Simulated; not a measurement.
# CNS radical: energies up the ladder

The task, for CNS radical: energies up the ladder. Spin multiplicity 2.

Computed with an electronic-structure code (the levels named in each step, unless a step's input says otherwise).

**1. The structure to begin with**

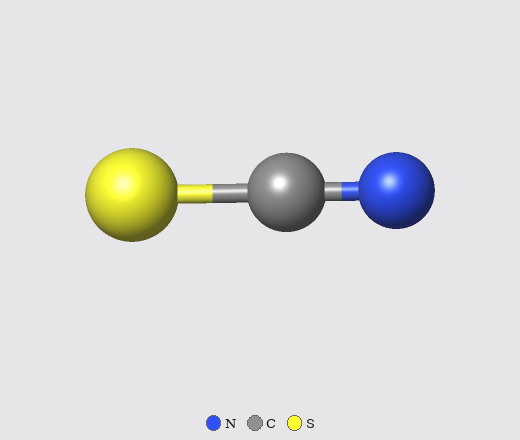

The starting structure, seen from a chosen angle (nitrogen blue, carbon grey, sulfur yellow).

As a file:

```xyz
3

N     0.0000    0.0000   -1.3145
C     0.0000    0.0000   -0.1570
S     0.0000    0.0000    1.4715
```

**2. A rough first relaxation, PBE-D4/def2-SVP**

This run stands in another session on the same molecule. It ended at:

```xyz
3

N     0.0000    0.0000   -1.3433
C     0.0000    0.0000   -0.1443
S     0.0000    0.0000    1.4876
```

**3. Relaxation, PBE0-D4/def2-TZVPP**

This run stands in another session on the same molecule. It ended at:

```xyz
3

N     0.0000    0.0000   -1.3226
C     0.0000    0.0000   -0.1481
S     0.0000    0.0000    1.4707
```

**4. Frequencies, PBE0-D4/def2-TZVPP**

Input file input.yaml:

```yaml
crystal:
  periodic: [false, false, false]
  atoms:
    - { symbol: "N", position_ang: [0.0, 0.0, -1.32261634] }
    - { symbol: C, position_ang: [0.0, 0.0, -0.14810984] }
    - { symbol: S, position_ang: [0.0, 0.0, 1.47072618] }
magnetization:
  spin_polarized: true
  initial_magnetization: 1
basis:
  gaussian: { orbitals: def2-TZVPP }
hamiltonian:
  xc: pbe0
  dispersion: d4
phonons: {}
```

Started as:

```bash
$ dft run input.yaml --threads 2 --pin off --max-ram 5120MiB --backend cpu --events-out ev --progress --plain --runs-dir out
```

What it wrote, shortened:

```text
Warning: RAYON_NUM_THREADS=2 ignored (pool sized by the plan → 2); use --threads N
[...]
Functional definition: PBE0
[...]
650 factors; their error is unknown
[...]
mean field -13354.96079096 eV, -490.7857567503 hartree, gradient 7.7e-5 eV, S^2 0.772848; 0 other end points of the search recorded, 0 dependent functions left out
[...]
reference -13354.96080996 eV, -490.7857574485 hartree; 15, 14 occupied and 89, 90 virtual orbitals, 650 factors
[...]
650 factors; their error is unknown
mean field -13354.96078423 eV, -490.7857565030 hartree, gradient 2.3e-6 eV, S^2 0.772849; 0 other end points of the search recorded, 0 dependent functions left out
[...]
650 factors; their error is unknown
[...]
mean field -13354.96067946 eV, -490.7857526528 hartree, gradient 2.5e-6 eV, S^2 0.772919; 0 other end points of the search recorded, 0 dependent functions left out
[...]
reference -13354.96069846 eV, -490.7857533508 hartree; 15, 14 occupied and 89, 90 virtual orbitals, 650 factors
Total energy: -13355.00319503 eV, -490.7873150710 hartree
Atom 0 at     0.000000     0.000000    -1.322616 Å, force    -0.000000    -0.000000     0.000001 eV/Å
Atom 1 at     0.000000     0.000000    -0.148110 Å, force     0.000000     0.000000     0.000021 eV/Å
Atom 2 at     0.000000     0.000000     1.470726 Å, force    -0.000000    -0.000000    -0.000022 eV/Å
Dipole moment:     0.000000     0.000000     0.502138 e Å
Vibrations: 370.78 443.54 779.02 1997.41 cm⁻¹, zero-point energy 0.222598 eV
```

Wall time 54 s (2 threads of Intel Xeon at 2.50GHz (Skylake/Cascade Lake), shared host); peak memory 0.18 GiB.

Harmonic frequencies (cm⁻¹; negative: imaginary): 371, 444, 779, 1997.

**5. Single point, PBE-D4/def2-TZVPP**

Changes to input.yaml since step 4:

```diff
@@ -12,4 +12,3 @@
 hamiltonian:
-  xc: pbe0
+  xc: pbe
   dispersion: d4
-phonons: {}
```

Started as:

```bash
$ dft run input.yaml --threads 2 --pin off --max-ram 5120MiB --backend cpu --events-out ev --progress --plain --runs-dir out
```

What it wrote, shortened:

```text
Warning: RAYON_NUM_THREADS=2 ignored (pool sized by the plan → 2); use --threads N
[...]
Functional definition: PBE
[...]
619 factors; their error is unknown
[...]
mean field -13354.30921633 eV, -490.7618118242 hartree, gradient 1.5e-5 eV, S^2 0.757835; 1 other end points of the search recorded, 0 dependent functions left out
reference -13354.30924128 eV, -490.7618127412 hartree; 15, 14 occupied and 89, 90 virtual orbitals, 619 factors
Total energy: -13354.36043501 eV, -490.7636940761 hartree
```

It took 3.2 s on 2 threads of Intel Xeon at 2.50GHz (Skylake/Cascade Lake), shared host; peak memory 0.15 GiB.

**6. Single point, r2SCAN-D4/def2-TZVPP**

Changes to input.yaml since step 5:

```diff
@@ -12,3 +12,3 @@
 hamiltonian:
-  xc: pbe
+  xc: r2scan
   dispersion: d4
```

Started as:

```bash
$ dft run input.yaml --threads 2 --pin off --max-ram 5120MiB --backend cpu --events-out ev --progress --plain --runs-dir out
```

What it wrote, shortened:

```text
Warning: RAYON_NUM_THREADS=2 ignored (pool sized by the plan → 2); use --threads N
[...]
Functional definition: r2SCAN
[...]
619 factors; their error is unknown
[...]
mean field -13359.66593524 eV, -490.9586676133 hartree, gradient 8.8e-5 eV, S^2 0.771712; 1 other end points of the search recorded, 0 dependent functions left out
reference -13359.66594337 eV, -490.9586679121 hartree; 15, 14 occupied and 89, 90 virtual orbitals, 619 factors
Total energy: -13359.67700340 eV, -490.9590743606 hartree
```

Wall time 6.2 s (2 threads of Intel Xeon at 2.50GHz (Skylake/Cascade Lake), shared host); peak memory 0.18 GiB.

**7. Single point, B3LYP-D4/def2-TZVPP**

Changes to input.yaml since step 6:

```diff
@@ -12,3 +12,3 @@
 hamiltonian:
-  xc: r2scan
+  xc: { name: B3LYP }
   dispersion: d4
```

Started as:

```bash
$ dft run input.yaml --threads 2 --pin off --max-ram 5120MiB --backend cpu --events-out ev --progress --plain --runs-dir out
```

What it wrote, shortened:

```text
Warning: RAYON_NUM_THREADS=2 ignored (pool sized by the plan → 2); use --threads N
[...]
Functional definition: B3LYP
[...]
631 factors; their error is unknown
[...]
mean field -13362.27000472 eV, -491.0543654014 hartree, gradient 6.4e-5 eV, S^2 0.766789; 0 other end points of the search recorded, 0 dependent functions left out
reference -13362.27018289 eV, -491.0543719493 hartree; 15, 14 occupied and 89, 90 virtual orbitals, 631 factors
Total energy: -13362.35466730 eV, -491.0574766939 hartree
```

It took 3.1 s on 2 threads of Intel Xeon at 2.50GHz (Skylake/Cascade Lake), shared host; peak memory 0.17 GiB.

**8. Single point, wB97M-V/def2-TZVPP**

Changes to input.yaml since step 7:

```diff
@@ -12,3 +12,2 @@
 hamiltonian:
-  xc: { name: B3LYP }
-  dispersion: d4
+  xc: { name: wB97M-V }
```

Started as:

```bash
$ dft run input.yaml --threads 2 --pin off --max-ram 5120MiB --backend cpu --events-out ev --progress --plain --runs-dir out
```

What it wrote, shortened:

```text
Warning: RAYON_NUM_THREADS=2 ignored (pool sized by the plan → 2); use --threads N
[...]
Functional definition: wB97M-V
[...]
  gx(w, u) = 1 - cx + cx01*u + cx10*w
  gss(w, u) = css00 + css04*u^4 + css10*w + css20*w^2 + css43*w^4*u^3
  gos(w, u) = cos00 + cos10*w + (cos20 + cos21*u)*w^2 + (cos60 + cos61*u)*w^6
[...]
      + integral(e_c_pw_mod_opposite_spin*gos(b97_w_opposite, b97_u_opposite)) + vv10(b, c)
626 factors; their error is unknown
113 factors; integrals over basis functions are off by at most 4.4e-5 eV
[...]
mean field -13360.49031342 eV, -490.9889629528 hartree, gradient 7.2e-5 eV, S^2 0.769886; 0 other end points of the search recorded, 0 dependent functions left out
reference -13360.49034296 eV, -490.9889640380 hartree; 15, 14 occupied and 89, 90 virtual orbitals, 626 factors
Total energy: -13360.49034296 eV, -490.9889640380 hartree
```

Run time: 8 s. Hardware: 2 threads of Intel Xeon at 2.50GHz (Skylake/Cascade Lake), shared host; peak memory 0.26 GiB.

**9. Single point, B2PLYP/def2-TZVPP**

Changes to input.yaml since step 8:

```diff
@@ -12,2 +12,2 @@
 hamiltonian:
-  xc: { name: wB97M-V }
+  xc: { name: B2PLYP }
```

Started as:

```bash
$ dft run input.yaml --threads 2 --pin off --max-ram 5120MiB --backend cpu --events-out ev --progress --plain --runs-dir out
```

What it wrote, shortened:

```text
Warning: RAYON_NUM_THREADS=2 ignored (pool sized by the plan → 2); use --threads N
[...]
Functional definition: B2PLYP
[...]
636 factors; integrals over basis functions are off by at most 1.3e-3 eV
[...]
mean field -13352.10529564 eV, -490.6808192329 hartree, gradient 3.6e-6 eV, S^2 0.802557; 0 other end points of the search recorded, 0 dependent functions left out
7 core orbitals not correlated: weight in the atoms' cores, before any rotation towards them, 1.000 or more for the frozen orbitals, at most 0.000 for the correlated occupied ones
reference -13352.10540987 eV, -490.6808234305 hartree; 8, 7 occupied and 89, 90 virtual orbitals, 636 factors
second order -16.12935150 eV of doubles, -0.00000000 eV of singles
Total energy: -13356.46033477 eV, -490.8408639688 hartree
```

Run time: 5.1 s. Hardware: 2 threads of Intel Xeon at 2.50GHz (Skylake/Cascade Lake), shared host; peak memory 0.17 GiB.

**10. Single point, LDA/def2-TZVPP**

Changes to input.yaml since step 9:

```diff
@@ -12,2 +12,2 @@
 hamiltonian:
-  xc: { name: B2PLYP }
+  xc: lda
```

Started as:

```bash
$ dft run input.yaml --threads 2 --pin off --max-ram 5120MiB --backend cpu --events-out ev --progress --plain --runs-dir out
```

What it wrote, shortened:

```text
Warning: RAYON_NUM_THREADS=2 ignored (pool sized by the plan → 2); use --threads N
[...]
Functional definition: SPW92
[...]
619 factors; their error is unknown
[...]
mean field -13302.98757793 eV, -488.8757763999 hartree, gradient 2.1e-5 eV, S^2 0.753717; 2 other end points of the search recorded, 0 dependent functions left out
reference -13302.98760090 eV, -488.8757772441 hartree; 15, 14 occupied and 89, 90 virtual orbitals, 619 factors
Total energy: -13302.98760090 eV, -488.8757772441 hartree
```

Run time: 2.4 s. Hardware: 2 threads of Intel Xeon at 2.50GHz (Skylake/Cascade Lake), shared host; peak memory 0.14 GiB.

**11. Single point, PBE0-D4/def2-SVP**

Changes to input.yaml since step 10:

```diff
@@ -10,4 +10,5 @@
 basis:
-  gaussian: { orbitals: def2-TZVPP }
+  gaussian: { orbitals: def2-SVP }
 hamiltonian:
-  xc: lda
+  xc: pbe0
+  dispersion: d4
```

Started as:

```bash
$ dft run input.yaml --threads 2 --pin off --max-ram 5120MiB --backend cpu --events-out ev --progress --plain --runs-dir out
```

What it wrote, shortened:

```text
Warning: RAYON_NUM_THREADS=2 ignored (pool sized by the plan → 2); use --threads N
[...]
Functional definition: PBE0
[...]
446 factors; integrals over basis functions are off by at most 1.2e-3 eV
[...]
mean field -13348.29403331 eV, -490.5407579254 hartree, gradient 3.4e-6 eV, S^2 0.770731; 0 other end points of the search recorded, 0 dependent functions left out
reference -13348.29404476 eV, -490.5407583463 hartree; 15, 14 occupied and 31, 32 virtual orbitals, 446 factors
Total energy: -13348.33642983 eV, -490.5423159688 hartree
```

It took 1.8 s on 2 threads of Intel Xeon at 2.50GHz (Skylake/Cascade Lake), shared host; peak memory 0.11 GiB.

**12. Single point, PBE-D4/def2-SVP**

Changes to input.yaml since step 11:

```diff
@@ -12,3 +12,3 @@
 hamiltonian:
-  xc: pbe0
+  xc: pbe
   dispersion: d4
```

Started as:

```bash
$ dft run input.yaml --threads 2 --pin off --max-ram 5120MiB --backend cpu --events-out ev --progress --plain --runs-dir out
```

What it wrote, shortened:

```text
Warning: RAYON_NUM_THREADS=2 ignored (pool sized by the plan → 2); use --threads N
[...]
Functional definition: PBE
[...]
535 factors; their error is unknown
[...]
mean field -13347.60708519 eV, -490.5155130476 hartree, gradient 7.0e-6 eV, S^2 0.756738; 1 other end points of the search recorded, 0 dependent functions left out
reference -13347.60710043 eV, -490.5155136079 hartree; 15, 14 occupied and 31, 32 virtual orbitals, 535 factors
Total energy: -13347.65829416 eV, -490.5173949428 hartree
```

It took 1.5 s on 2 threads of Intel Xeon at 2.50GHz (Skylake/Cascade Lake), shared host; peak memory 0.1 GiB.

**13. Single point, CCSD(T)/def2-TZVPP**

Changes to input.yaml since step 12:

```diff
@@ -10,5 +10,6 @@
 basis:
-  gaussian: { orbitals: def2-SVP }
-hamiltonian:
-  xc: pbe
-  dispersion: d4
+  gaussian: { orbitals: def2-TZVPP }
+correlation:
+  method: ccsd_t
+scf:
+  omitted_lower_state_checks: [cluster_reference]
```

Started as:

```bash
$ dft run input.yaml --threads 2 --pin off --max-ram 5120MiB --backend cpu --events-out ev --progress --plain --runs-dir out
```

What it wrote, shortened:

```text
Warning: RAYON_NUM_THREADS=2 ignored (pool sized by the plan → 2); use --threads N
[...]
Functional definition: HF
[...]
636 factors; integrals over basis functions are off by at most 1.3e-3 eV
[...]
mean field -13329.72083508 eV, -489.8582054799 hartree, gradient 3.0e-6 eV, S^2 0.942132; 2 other end points of the search recorded, 0 dependent functions left out
7 core orbitals not correlated: weight in the atoms' cores, before any rotation towards them, 1.000 or more for the frozen orbitals, at most 0.000 for the correlated occupied ones
reference -13329.72083508 eV, -489.8582054799 hartree; 8, 7 occupied and 89, 90 virtual orbitals, 636 factors
second order -12.44233285 eV of doubles, -0.00000000 eV of singles
cycle   1  -12.59346712 eV  change   -1.5e-1 eV  update   1.2e-1
[...]
cycle  13  -13.31703452 eV  change   -1.2e-5 eV  update   1.0e-5
perturbative correction -0.73919114 eV, -0.0271647733 hartree
Total energy: -13343.77706074 eV, -490.3747622452 hartree
Checks for a lower state left out: cluster_reference
```

Wall time 15 s (2 threads of Intel Xeon at 2.50GHz (Skylake/Cascade Lake), shared host); peak memory 0.54 GiB.

**14. Single point, CCSD(T)/def2-QZVPP**

Changes to input.yaml since step 13:

```diff
@@ -10,3 +10,3 @@
 basis:
-  gaussian: { orbitals: def2-TZVPP }
+  gaussian: { orbitals: def2-QZVPP.json }
 correlation:
```

Started as:

```bash
$ dft run input.yaml --threads 2 --pin off --max-ram 5120MiB --backend cpu --events-out ev --progress --plain --runs-dir out
```

What it wrote, shortened:

```text
Warning: RAYON_NUM_THREADS=2 ignored (pool sized by the plan → 2); use --threads N
[...]
Functional definition: HF
[...]
1126 factors; integrals over basis functions are off by at most 8.6e-4 eV
[...]
mean field -13330.11327456 eV, -489.8726273649 hartree, gradient 3.2e-6 eV, S^2 0.944382; 3 other end points of the search recorded, 0 dependent functions left out
7 core orbitals not correlated: weight in the atoms' cores, before any rotation towards them, 1.000 or more for the frozen orbitals, at most 0.000 for the correlated occupied ones
reference -13330.11327456 eV, -489.8726273649 hartree; 8, 7 occupied and 169, 170 virtual orbitals, 1126 factors
second order -13.39196654 eV of doubles, -0.00000000 eV of singles
cycle   1  -13.38690344 eV  change    5.1e-3 eV  update   1.2e-1
[...]
cycle  14  -14.12089660 eV  change    2.7e-6 eV  update   5.0e-6
perturbative correction -0.82124873 eV, -0.0301803343 hartree
Total energy: -13345.05541989 eV, -490.4217410776 hartree
Checks for a lower state left out: cluster_reference
```

It took 67 s on 2 threads of Intel Xeon at 2.50GHz (Skylake/Cascade Lake), shared host; peak memory 2.1 GiB.

**15. Extrapolation to the basis-set limit**

CCSD(T)/CBS estimate, frozen core: CCSD(T) correlation extrapolated, from def2-TZVPP and def2-QZVPP: mean field -13330.1673 eV, total -13345.7657 eV. The exponents are 7.88 (mean field) and 2.97 (correlation).

**16. The cation of multiplicity 1 at the same geometry, PBE0-D4/def2-TZVPP**

Input file input.yaml:

```yaml
crystal:
  periodic: [false, false, false]
  atoms:
    - { symbol: "N", position_ang: [0.0, 0.0, -1.32261634] }
    - { symbol: C, position_ang: [0.0, 0.0, -0.14810984] }
    - { symbol: S, position_ang: [0.0, 0.0, 1.47072618] }
total_charge: 1
basis:
  gaussian: { orbitals: def2-TZVPP }
hamiltonian:
  xc: pbe0
  dispersion: d4
```

Started as:

```bash
$ dft run input.yaml --threads 2 --pin off --max-ram 5120MiB --backend cpu --events-out ev --progress --plain --runs-dir out
```

What it wrote, shortened:

```text
Warning: RAYON_NUM_THREADS=2 ignored (pool sized by the plan → 2); use --threads N
[...]
Functional definition: PBE0
[...]
650 factors; their error is unknown
[...]
mean field -13342.98646933 eV, -490.3457085468 hartree, gradient 9.0e-5 eV, S^2 0.000000; 0 other end points of the search recorded, 0 dependent functions left out
reference -13342.98648979 eV, -490.3457092987 hartree; 14, 14 occupied and 90, 90 virtual orbitals, 650 factors
Total energy: -13343.02175808 eV, -490.3470053845 hartree
```

Wall time 1.9 s (2 threads of Intel Xeon at 2.50GHz (Skylake/Cascade Lake), shared host); peak memory 0.15 GiB.

**17. The cation of multiplicity 1 at the same geometry, PBE-D4/def2-TZVPP**

Changes to input.yaml since step 16:

```diff
@@ -10,3 +10,3 @@
 hamiltonian:
-  xc: pbe0
+  xc: pbe
   dispersion: d4
```

Started as:

```bash
$ dft run input.yaml --threads 2 --pin off --max-ram 5120MiB --backend cpu --events-out ev --progress --plain --runs-dir out
```

What it wrote, shortened:

```text
Warning: RAYON_NUM_THREADS=2 ignored (pool sized by the plan → 2); use --threads N
[...]
Functional definition: PBE
[...]
619 factors; their error is unknown
[...]
mean field -13342.58844780 eV, -490.3310815252 hartree, gradient 8.9e-6 eV, S^2 0.000000; 2 other end points of the search recorded, 0 dependent functions left out
reference -13342.58847521 eV, -490.3310825327 hartree; 14, 14 occupied and 90, 90 virtual orbitals, 619 factors
Total energy: -13342.63108382 eV, -490.3326483703 hartree
```

It took 3.6 s on 2 threads of Intel Xeon at 2.50GHz (Skylake/Cascade Lake), shared host; peak memory 0.14 GiB.

**18. The cation of multiplicity 1 at the same geometry, r2SCAN-D4/def2-TZVPP**

Changes to input.yaml since step 17:

```diff
@@ -10,3 +10,3 @@
 hamiltonian:
-  xc: pbe
+  xc: r2scan
   dispersion: d4
```

Started as:

```bash
$ dft run input.yaml --threads 2 --pin off --max-ram 5120MiB --backend cpu --events-out ev --progress --plain --runs-dir out
```

What it wrote, shortened:

```text
Warning: RAYON_NUM_THREADS=2 ignored (pool sized by the plan → 2); use --threads N
[...]
Functional definition: r2SCAN
[...]
619 factors; their error is unknown
[...]
mean field -13347.65813108 eV, -490.5173889496 hartree, gradient 9.3e-6 eV, S^2 0.000000; 1 other end points of the search recorded, 0 dependent functions left out
reference -13347.65813828 eV, -490.5173892143 hartree; 14, 14 occupied and 90, 90 virtual orbitals, 619 factors
Total energy: -13347.66732721 eV, -490.5177269012 hartree
```

Run time: 5.3 s. Hardware: 2 threads of Intel Xeon at 2.50GHz (Skylake/Cascade Lake), shared host; peak memory 0.15 GiB.

**19. The cation of multiplicity 1 at the same geometry, B3LYP-D4/def2-TZVPP**

Changes to input.yaml since step 18:

```diff
@@ -10,3 +10,3 @@
 hamiltonian:
-  xc: r2scan
+  xc: { name: B3LYP }
   dispersion: d4
```

Started as:

```bash
$ dft run input.yaml --threads 2 --pin off --max-ram 5120MiB --backend cpu --events-out ev --progress --plain --runs-dir out
```

What it wrote, shortened:

```text
Warning: RAYON_NUM_THREADS=2 ignored (pool sized by the plan → 2); use --threads N
[...]
Functional definition: B3LYP
[...]
631 factors; their error is unknown
[...]
mean field -13350.40735165 eV, -490.6184209419 hartree, gradient 7.1e-5 eV, S^2 0.000000; 2 other end points of the search recorded, 0 dependent functions left out
reference -13350.40754226 eV, -490.6184279469 hartree; 14, 14 occupied and 90, 90 virtual orbitals, 631 factors
Total energy: -13350.47787379 eV, -490.6210125830 hartree
```

Wall time 3.1 s (2 threads of Intel Xeon at 2.50GHz (Skylake/Cascade Lake), shared host); peak memory 0.15 GiB.

**20. The cation of multiplicity 1 at the same geometry, wB97M-V/def2-TZVPP**

Changes to input.yaml since step 19:

```diff
@@ -10,3 +10,2 @@
 hamiltonian:
-  xc: { name: B3LYP }
-  dispersion: d4
+  xc: { name: wB97M-V }
```

Started as:

```bash
$ dft run input.yaml --threads 2 --pin off --max-ram 5120MiB --backend cpu --events-out ev --progress --plain --runs-dir out
```

What it wrote, shortened:

```text
Warning: RAYON_NUM_THREADS=2 ignored (pool sized by the plan → 2); use --threads N
[...]
Functional definition: wB97M-V
[...]
  gx(w, u) = 1 - cx + cx01*u + cx10*w
  gss(w, u) = css00 + css04*u^4 + css10*w + css20*w^2 + css43*w^4*u^3
  gos(w, u) = cos00 + cos10*w + (cos20 + cos21*u)*w^2 + (cos60 + cos61*u)*w^6
[...]
      + integral(e_c_pw_mod_opposite_spin*gos(b97_w_opposite, b97_u_opposite)) + vv10(b, c)
626 factors; their error is unknown
113 factors; integrals over basis functions are off by at most 4.4e-5 eV
[...]
mean field -13348.74024732 eV, -490.5571559878 hartree, gradient 2.1e-5 eV, S^2 0.000000; 0 other end points of the search recorded, 0 dependent functions left out
reference -13348.74027797 eV, -490.5571571141 hartree; 14, 14 occupied and 90, 90 virtual orbitals, 626 factors
Total energy: -13348.74027797 eV, -490.5571571141 hartree
```

Wall time 4.5 s (2 threads of Intel Xeon at 2.50GHz (Skylake/Cascade Lake), shared host); peak memory 0.18 GiB.

**21. The cation of multiplicity 1 at the same geometry, B2PLYP/def2-TZVPP**

Changes to input.yaml since step 20:

```diff
@@ -10,2 +10,2 @@
 hamiltonian:
-  xc: { name: wB97M-V }
+  xc: { name: B2PLYP }
```

Started as:

```bash
$ dft run input.yaml --threads 2 --pin off --max-ram 5120MiB --backend cpu --events-out ev --progress --plain --runs-dir out
```

What it wrote, shortened:

```text
Warning: RAYON_NUM_THREADS=2 ignored (pool sized by the plan → 2); use --threads N
[...]
Functional definition: B2PLYP
[...]
636 factors; integrals over basis functions are off by at most 1.3e-3 eV
[...]
mean field -13340.28878899 eV, -490.2465706228 hartree, gradient 8.2e-6 eV, S^2 0.000000; 2 other end points of the search recorded, 0 dependent functions left out; unrestricted orbitals would lower it
7 core orbitals not correlated: weight in the atoms' cores, before any rotation towards them, 1.000 or more for the frozen orbitals, at most 0.000 for the correlated occupied ones
reference -13340.28890959 eV, -490.2465750547 hartree; 7, 7 occupied and 90, 90 virtual orbitals, 636 factors
second order -16.44311506 eV of doubles, -0.00000000 eV of singles
Total energy: -13344.72855065 eV, -490.4097288545 hartree
```

Run time: 3.5 s. Hardware: 2 threads of Intel Xeon at 2.50GHz (Skylake/Cascade Lake), shared host; peak memory 0.15 GiB.

(Continued in part 2 of 2.)
